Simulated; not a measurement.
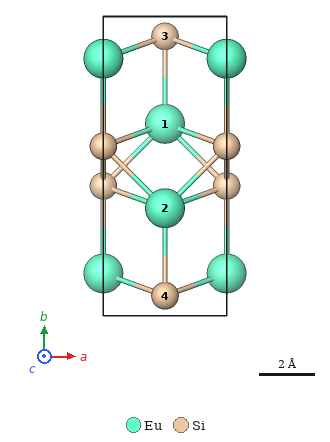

**Figure 1.** The input geometry (ball-and-stick view of the cell 2 times as large as that of the calculation, set on its symmetry axes, along the c axis; atoms are numbered from 1 in the order of the input). Near neighbours in the crystal (not all of them lie inside the picture): Eu has 7 Si at 3.12 to 3.23 Å; Si has 7 Eu at 3.12 to 3.23 Å and 2 Si at 2.46 Å.

## Single-point calculation of EuSi

- system: EuSi (4 atoms in the cell)
- method: DFT, PBE, plane waves, PAW, spin-polarised

The structure was built on a prototype by a generator; it need not be a known phase. Figures and captions count atoms from 1; the log counts them from 0 in places.

**Input**
```yaml
crystal:
  lattice:
    - [2.2718046506, -5.5161950005, 0.0]
    - [2.2718046506, 5.5161950005, 0.0]
    - [0.0, 0.0, 3.9467193082]
  atoms:
    - { symbol: Eu, position: [0.8589002526, 0.1410997474, 0.25], spin: 7.0 }
    - { symbol: Eu, position: [0.1410997474, 0.8589002526, 0.75], spin: 7.0 }
    - { symbol: Si, position: [0.5664761476, 0.4335238524, 0.25] }
    - { symbol: Si, position: [0.4335238524, 0.5664761476, 0.75] }
basis:
  ecutwfc: 420
  ecutrho_ratio: 4
kpoints:
  mp_grid: { grid: [8, 8, 8] }
hamiltonian:
  xc: pbe
scf:
  occupations: { method: gaussian, width: 0.05 }
output:
  forces: true
  stress: true
magnetization:
  spin_polarized: true
accuracy: low
```

Machine: 2 threads of Arm Neoverse V1, 24 GiB of memory available, shared host.

Launch command:
```bash
dft run input.yaml --threads 2 --pin off --max-ram 2662MiB --backend cpu --events-out ev --progress --plain --runs-dir out
```

**The program's output**
```
Engine: dft, aarch64-unknown-linux-gnu
Pseudopotentials: kind: paw
Pseudopotential: Eu, paw, valence charge 17, recommended cutoff 420 eV (normal), Eu.paw
Pseudopotential: Si, paw, valence charge 4, recommended cutoff 420 eV (normal), Si.paw
Functional definition: PBE
  parameter kappa = 0.804
  parameter beta = 0.06672455060314922
  exchange = pbe_x(kappa = kappa, mu = beta*pi^2/3)
  correlation = pbe_c(beta = beta)
Crystal: 4 atoms, lattice volume = 98.918 Å³
Basis set: ecut = 420 eV, 1909 PW (Γ), exchange–correlation on 80×80×54 points (8 copies of the dense FFT grid, shifted against one another)
Bands: 34, of which v1, the nominal top of the filled ones, is band 21 counted from 1 (20 counted from 0)
Symmetry: 8 space group operations
Space group: Cmcm (ITA 63), of the structure as read, at distance tolerance 4.6e-5 Å
Magnetic group: BNS 63.457 (UNI 555), of the structure as read, at distance tolerance 4.6e-5 Å
k-points: 105 of 512
Non-local potential: Eu, projectors of the file, l = 0: 3, l = 1: 2, l = 2: 2, l = 3: 3
Non-local potential: Si, projectors of the file, l = 0: 2, l = 1: 2, l = 2: 2
PAW form: soft (Blöchl's): semilocal exchange-correlation on the pseudo side does not see the compensation charge
PAW one-centre angular grid: Eu, 590 points (default); XC on 64 Gauss nodes
PAW one-centre angular grid: Si, 110 points (default); XC on 64 Gauss nodes
Initial density: superposition of atomic densities (chi_scale 0.1, normalization cell)
Starting moments: Σ|m| = 14 μB on 2 of 4 sites
Initial wavefunctions: pseudopotential atomic-orbital guess
Functional: x = pbe(κ = 0.804, μ = 0.2195149727645171), c = pbe(β = 0.06672455060314922)
iter 1 solved again at ethr=3.05e-3 eV; its pass at ethr=3.10e-3 eV (dr2=1.28e0 eV) is discarded
SCF iter   1: F=—  HF=-18806.133734 eV  |F-HF|=—  |Δ(HF+E_count)|=         —  Δρ=3.01e-2 (↑3.01e-2 ↓2.18e-2)  dr2=1.29e0  dr2_m=4.85e-1  M=13.862 μB ∫|m|=13.939 μB  β_m=0.30  ethr=3.05e-3  ⟨swp⟩=1.0  Hψ=40972  notcnv=0
Mixer restart at iter 1: flushing history
preconditioner: auto → Kerker (q_TF=auto, 2.365 Å⁻¹)  [metal: Δε(μ)=0.002 eV  Ē_g=10.930 eV  σ=0.050 eV  W_gap=0.03  n_scr=26 (ndim 8)  ℏωp=23.0 eV  f_vac=0.000  D(μ)=11.60/eV (n_scr^D=166)]
spin=Collinear: Kerker preconditioning applied to the charge; magnetization (m = ρ↑ − ρ↓) channel mixes plain (no charge-response kernel on spin).
SCF iter   2: F=—  HF=-18806.403469 eV  |F-HF|=—  |Δ(HF+E_count)|=   2.70e-1  Δρ=2.07e-2 (↑2.07e-2 ↓1.62e-2)  dr2=8.09e-1  dr2_m=2.31e-1  M=13.891 μB ∫|m|=13.984 μB  β_m=0.59  ethr=3.05e-3  ⟨swp⟩=2.6  Hψ=11257  notcnv=0
SCF iter   3: F=—  HF=-18806.872473 eV  |F-HF|=—  |Δ(HF+E_count)|=   4.69e-1  Δρ=1.26e-2 (↑1.26e-2 ↓3.93e-3)  dr2=1.89e-1  dr2_m=4.12e-2  M=14.031 μB ∫|m|=14.192 μB  β_m=0.59  ethr=1.93e-3  ⟨swp⟩=3.9  Hψ=15411  notcnv=0  defer=109
SCF iter   4: F=—  HF=-18807.062853 eV  |F-HF|=—  |Δ(HF+E_count)|=   1.90e-1  Δρ=5.45e-3 (↑5.45e-3 ↓2.60e-3)  dr2=6.33e-2  dr2_m=4.83e-3  M=14.137 μB ∫|m|=14.316 μB  β_m=0.80  ethr=4.51e-4  ⟨swp⟩=3.5  Hψ=16318  notcnv=0  defer=181
SCF iter   5: F=—  HF=-18807.152221 eV  |F-HF|=—  |Δ(HF+E_count)|=   8.94e-2  Δρ=1.38e-3 (↑1.38e-3 ↓9.23e-4)  dr2=6.49e-3  dr2_m=3.46e-4  M=14.223 μB ∫|m|=14.420 μB  β_m=0.90  ethr=1.51e-4  ⟨swp⟩=3.8  Hψ=18820  notcnv=0  defer=221
SCF iter   6: F=—  HF=-18807.152729 eV  |F-HF|=—  |Δ(HF+E_count)|=   5.09e-4  Δρ=3.83e-4 (↑3.83e-4 ↓3.31e-4)  dr2=5.92e-4  dr2_m=7.24e-6  M=14.218 μB ∫|m|=14.412 μB  β_m=0.95  ethr=1.55e-5  ⟨swp⟩=2.3  Hψ=14150  notcnv=0  defer=317
SCF iter   7: F=—  HF=-18807.152866 eV  |F-HF|=—  |Δ(HF+E_count)|=   1.37e-4  Δρ=1.35e-4 (↑1.35e-4 ↓1.02e-4)  dr2=6.46e-5  dr2_m=4.47e-6  M=14.218 μB ∫|m|=14.411 μB  β_m=0.97  ethr=1.41e-6  ⟨swp⟩=2.7  Hψ=11583  notcnv=0  defer=313
SCF iter   8: F=—  HF=-18807.152628 eV  |F-HF|=—  |Δ(HF+E_count)|=   2.38e-4  Δρ=1.15e-4 (↑1.15e-4 ↓3.37e-5)  dr2=1.28e-5  dr2_m=3.67e-6  M=14.219 μB ∫|m|=14.413 μB  β_m=0.99  ethr=1.54e-7  ⟨swp⟩=2.6  Hψ=11104  notcnv=0  defer=313
SCF iter   9: F=—  HF=-18807.152651 eV  |F-HF|=—  |Δ(HF+E_count)|=   2.36e-5  Δρ=3.81e-5 (↑3.81e-5 ↓7.39e-6)  dr2=1.36e-6  dr2_m=3.47e-7  M=14.220 μB ∫|m|=14.414 μB  β_m=0.99  ethr=3.06e-8  ⟨swp⟩=2.0  Hψ=11572  notcnv=0  defer=305
SCF iter  10: F=—  HF=-18807.152655 eV  |F-HF|=—  |Δ(HF+E_count)|=   3.49e-6  Δρ=3.71e-6 (↑3.71e-6 ↓3.33e-6)  dr2=1.90e-8  dr2_m=7.27e-9  M=14.219 μB ∫|m|=14.414 μB  β_m=1.00  ethr=3.24e-9  ⟨swp⟩=2.1  Hψ=11631  notcnv=0  defer=303
SCF iter  11: F=—  HF=-18807.152655 eV  |F-HF|=—  |Δ(HF+E_count)|=   8.11e-8  Δρ=1.07e-5 (↑1.07e-5 ↓7.65e-7)  dr2=1.09e-7  dr2_m=2.55e-8  M=14.220 μB ∫|m|=14.415 μB  β_m=1.00  ethr=4.51e-11  ⟨swp⟩=2.7  Hψ=12272  notcnv=0  defer=303
SCF iter  12: F=-18807.152655 eV  HF=-18807.152655 eV  |F-HF|=5.87e-9  |Δ(HF+E_count)|=   7.14e-9  Δρ=2.63e-6 (↑2.63e-6 ↓2.29e-7)  dr2=6.53e-9  dr2_m=1.51e-9  M=14.220 μB ∫|m|=14.415 μB  ethr=4.51e-11  ⟨swp⟩=2.2  Hψ=20545  notcnv=0
SCF 1 converged in 12 iterations: F = -18807.152655 eV  dr2 = 6.53e-9
  greatest PAW one-centre occupation: 1.000 electrons in one spin orbital (limit 2), on the Eu atom at site 1 (counted from 0), in its partial waves of l = 0
```

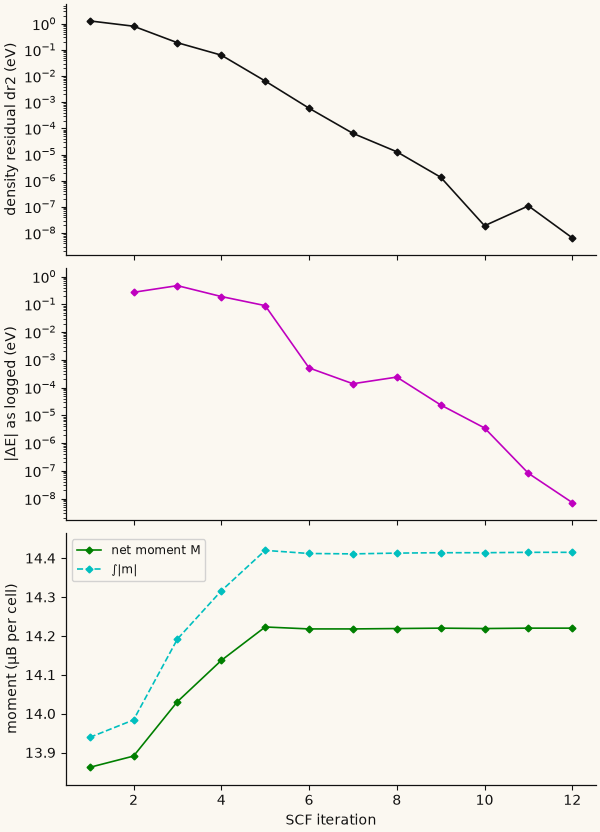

**Figure 2.** Convergence of the self-consistent field: density residual dr2, size of the energy change and magnetic moment against the SCF iteration. The residual comes down, with one marked jump up, by a factor of about 6, at step 11. The net moment goes from 13.9 to 14.2 μB per cell.

```
SCF converged after 12 iterations
Magnetization: 14.2195 μB (28.1098 up, 13.8902 down)
Absolute magnetization: 14.4151 μB (∫|ρ↑−ρ↓|, with the PAW one-centre terms)
Spin contamination: 0.0677 ħ² per cell (⟨S²⟩ above its minimum at these occupations)
Per-site moments (μB) at R_I (Å): [(6.749912835935092, 1.2869093755622198), (6.749912835935089, 1.2869093755622198), (-0.03652704541951415, 1.014246533288107), (-0.03652704541951384, 1.014246533288107)]
Free energy (F): -18807.152655 eV
Harris-Foulkes:  -18807.152655 eV  (|F-HF|=5.87e-9)
Internal energy: -18807.148133 eV  (E = F + TS)
E sigma→0 (E₀):  -18807.150394 eV
Entropy (-TS):   -0.004522 eV (-1.131 meV/atom)
Fermi energy:    10.573011 eV
--- Per-component energies (eV) ---
  E_band       = 12.046868
  E_kinetic    = 794.317136
  E_local      = -4156.513229  (includes V_loc(G=0)·N_el)
  E_nonlocal   = 977.520339
  E_hartree    = 1668.933013
  E_xc         = -471.211291
  E_vxc        = -507.486192  (∫ρ·V_xc dr)
  E_paw        = -13790.295357  (= ΣΔE_a)
  E_vpaw       = -433.650828  (= ΣTr[D̂ρ^β])
  E_aug_tail   = 0.000013  (compensation charges beyond the density's cutoff)
  E_ewald      = -3829.898757
  E_smearing   = -0.004522  (= −TS)
  E_closure    = 0.000000  (closes the sum)
  Σ components = -18807.152655   (vs F -18807.152655, Δ=0.00e0)
--- Forces (eV/Å), atoms counted from 1 ---
  atom   1  Eu     0.00000000    -0.00035820     0.00000000
  atom   2  Eu    -0.00000000     0.00035820    -0.00000000
  atom   3  Si     0.00000000    -0.00072543     0.00000000
  atom   4  Si    -0.00000000     0.00072543    -0.00000000
  max |Σ_I F_I| component: 0.00e0 eV/Å
--- Stress (GPa, compression-positive) ---
        0.001882      -0.000000      -0.000000
       -0.000000      -0.020203       0.000000
       -0.000000       0.000000      -0.021099
  P = ⅓ Tr σ = -0.0131 GPa (-0.131 kbar)
```

**Summary**

- outcome: converged
- space group (tolerance 0.01 Å): Cmcm (63)
- electrons treated: 42
- free energy: −18807.1527 eV
- Fermi energy: 10.573 eV
- net moment of the cell: 14.22 μB
- integrated absolute moment: 14.42 μB
- pressure: −0.01 GPa
- largest force (length of the vector): 0.001 eV/Å
- wall time: 39 s (CPU time 74 s)
- peak memory: 0.75 GiB

**Remarks**

Settings chosen away from the usual ones: accuracy = "low". These settings are looser than, or depart from, a standard set-up, so the numbers are not reference values for this system. The input asks for low accuracy.
